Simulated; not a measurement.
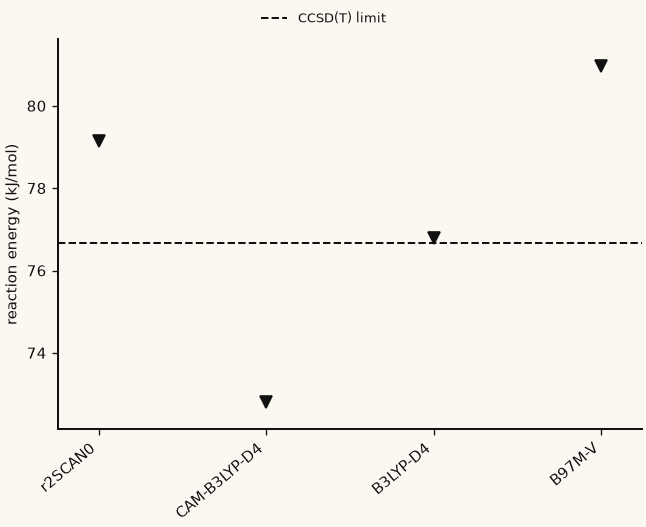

Electronic reaction energy of GeSiH₃OCl₂F (F[Si](Cl)(Cl)[O][GeH3]) + H₂ ([H][H]) → GeSiH₄OClF (F[SiH](Cl)[O][GeH3]) + HCl (Cl) (SMILES in brackets) at several levels (functionals in def2-TZVPP unless a basis is named), isolated molecules at PBE0-D4 triple-zeta geometries, minima by their frequencies, no zero-point or thermal terms. The line is frozen-core CCSD(T) at the basis limit (MP2 extrapolated from triple and quadruple zeta, plus CCSD(T) less MP2 in a smaller set). No dispersion term is added to r2SCAN0. The limit lies 5.1 kJ/mol from CCSD(T)/def2-TZVPP, so the line itself is uncertain by a part of that.

What do zero-point energy and temperature add?

Answer. Zero-point change 9.4 kJ/mol; at 298.15 K and 1 bar the CCSD(T) limit plus thermal terms gives an enthalpy of reaction of 82.8 and a free energy of 76.1 kJ/mol (harmonic PBE0-D4 modes, ideal gas).

Give the values.

Answer.
```tsv
level	kJ/mol	less CCSD(T) limit
r2SCAN0	79.2	2.5
CAM-B3LYP-D4	72.8	−3.9
B3LYP-D4	76.8	0.1
B97M-V	81.0	4.3
CCSD(T) limit	76.7	0.0
```

Note: no scalar relativity up to krypton; outer-core shells are correlated without core-valence functions, which makes the correlated values less sure; one conformer of each flexible molecule.
